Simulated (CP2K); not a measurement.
# 1,1-difluoroethane: C 1s absorption

1,1-difluoroethane (C₂H₄F₂) as a free molecule: its C 1s excitations, computed by linear-response time-dependent DFT in CP2K (PBE with 45 % exact exchange, aug-cc-pVDZ basis) at a relaxed geometry; the core level is corrected by the GW2X method. Each line is drawn as a Gaussian of 0.6 eV full width. Dashed lines mark the ionisation thresholds.

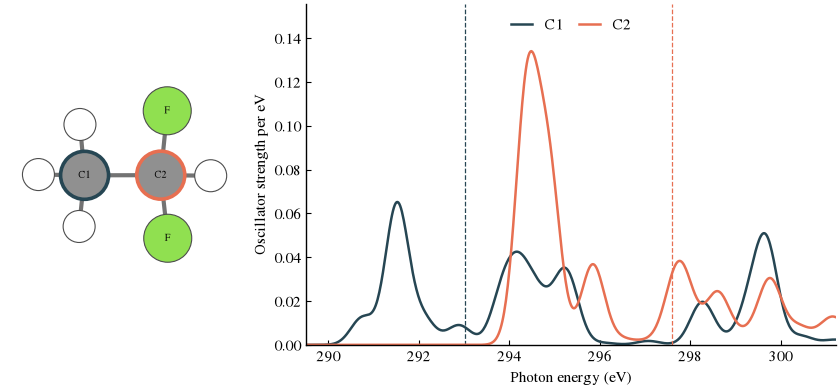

The first maxima lie at 291.5 eV for C1 (bonded to C and three H) and 294.5 eV for C2 (bonded to C, two F and H). The level of C2 is the deepest: its ionisation energy, 297.6 eV, exceeds that of C1 by 4.6 eV. C 1s lines computed in this way lie anywhere from about right to 2.5 eV too high, depending on the molecule; vibrations are left out. Past the threshold the finite basis replaces the continuum by separate lines, which shouldn't be read one by one.

Run time: 13 s on 2 threads of Arm Neoverse V2, shared host (CP2K, core-level spectrum, PBEh(45%), all-electron, C2H4F2, 8 atoms, basis aug-cc-pVDZ).
